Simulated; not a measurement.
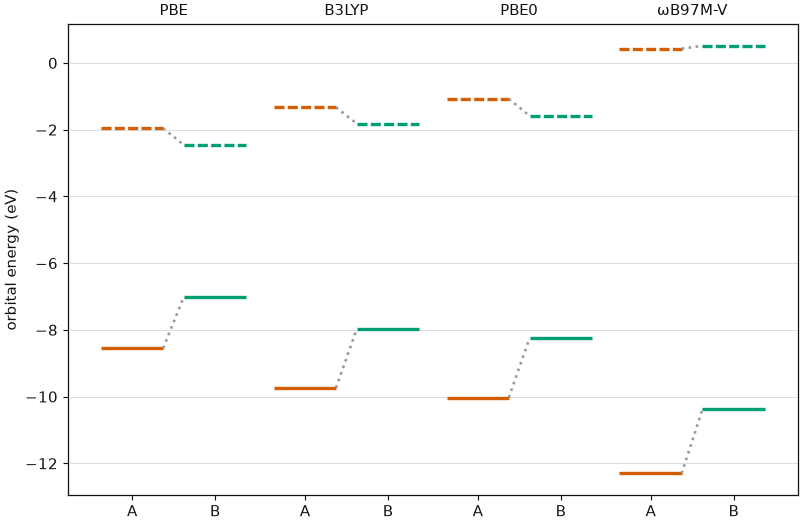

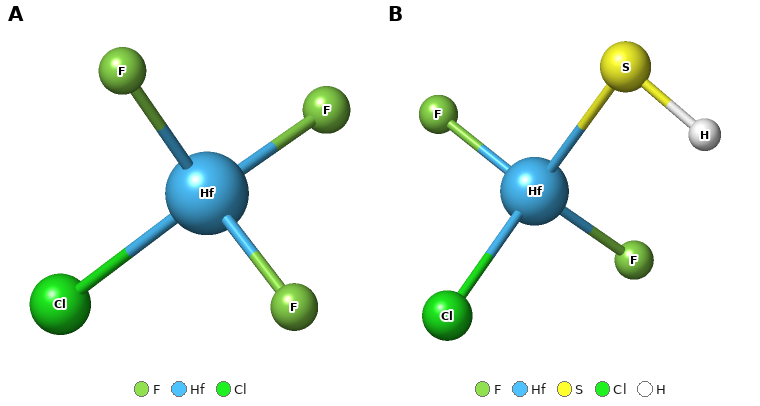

One change: A, HfClF₃ (SMILES [F][Hf]([F])([F])[Cl]), becomes B, HfHSClF₂ (SMILES [F][Hf]([F])([SH])[Cl]). F on Hf is replaced by SH. HOMO (solid) and LUMO (dashed) computed in def2-TZVPP at PBE0-D4/def2-TZVP geometries, both minima by their frequencies, gas phase. Empty levels above zero depend strongly on the basis.

**What does the change do to HOMO and LUMO?**

PBE: the HOMO rises by 1.54 eV, the LUMO falls by 0.50 eV, and the separation goes from 6.59 to 4.55 eV. B3LYP: the HOMO rises by 1.76 eV, the LUMO falls by 0.49 eV, and the separation goes from 8.41 to 6.16 eV. PBE0: the HOMO rises by 1.78 eV, the LUMO falls by 0.51 eV, and the separation goes from 8.95 to 6.66 eV. ωB97M-V: the HOMO rises by 1.92 eV, the LUMO rises by 0.09 eV, and the separation goes from 12.73 to 10.90 eV.

**Do the functionals agree on the effect?**

Not on every direction; the HOMO shift lies between 1.54 and 1.92 eV and the LUMO shift between −0.51 and 0.09 eV, while the separations themselves differ by up to 6.3 eV between functionals.

Note: core potentials past krypton; spin-orbit coupling is left out, and with Hf it can shift these values.
